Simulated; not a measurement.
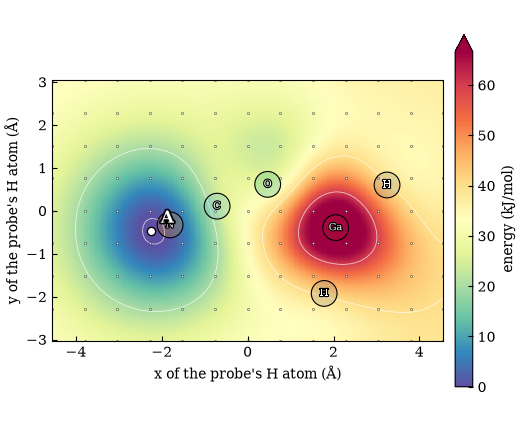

CH₂GaNO (SMILES N#C[O][GaH2]) with the probe HF. The probe is moved over a plane parallel to the molecule's main plane, 2.10 Å above it. First axis: x of the probe's H atom. Second axis: y of the probe's H atom. Nothing is relaxed (molecule and probe rigid, the probe upright with H nearest the plane). The scan uses a 13 × 9 grid. Points are written as (first, second). Energies are in kJ/mol, from the lowest grid point. Theory: RKS PBE-D4/def2-SVPD.

Drawn: a smooth colour map with a few white contour lines, dots at the grid points, labelled circles for the molecule's atoms, projected on the plane, one colour for all values above the top of the scale, the point A. Between grid points the surface is interpolated.

Question: What is the easiest way out of the well at A, and how high is the barrier?

Answer: The easiest path leads from the well at about (−2.25 Å, −0.47 Å) to the well at about (0.45 Å, 1.50 Å), about 25 kJ/mol higher. Its highest point lies about 27 kJ/mol above the bottom of the first well on the interpolated surface, at about (−0.61 Å, 1.27 Å). Seen from the upper well the barrier is about 2.5 kJ/mol. This is the barrier on the constrained surface; relaxing the other coordinates would change it.

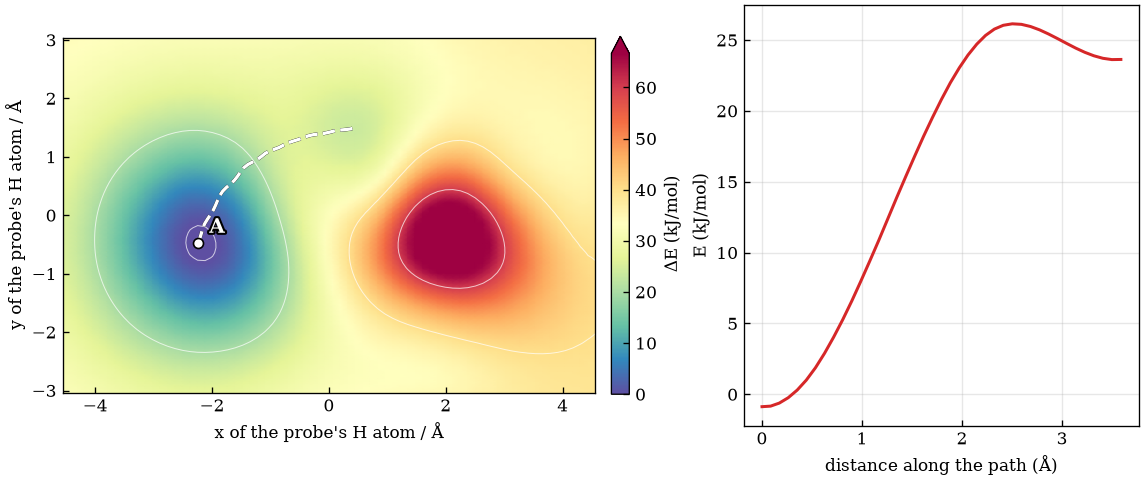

Drawn: a smooth colour map with a few white contour lines, a line along the lowest path, one colour for all values above the top of the scale, the energy along the path at the right. Between grid points the surface is interpolated.

Time and hardware: the run behind this (8 atoms in its input) took 11 min on one thread of Arm Neoverse V2. Command: `dft run input.yaml --threads 1 --pin off --max-ram 2560MiB --backend cpu --events-out ev --progress --plain --runs-dir out`. The host was shared, and the program was a development build.
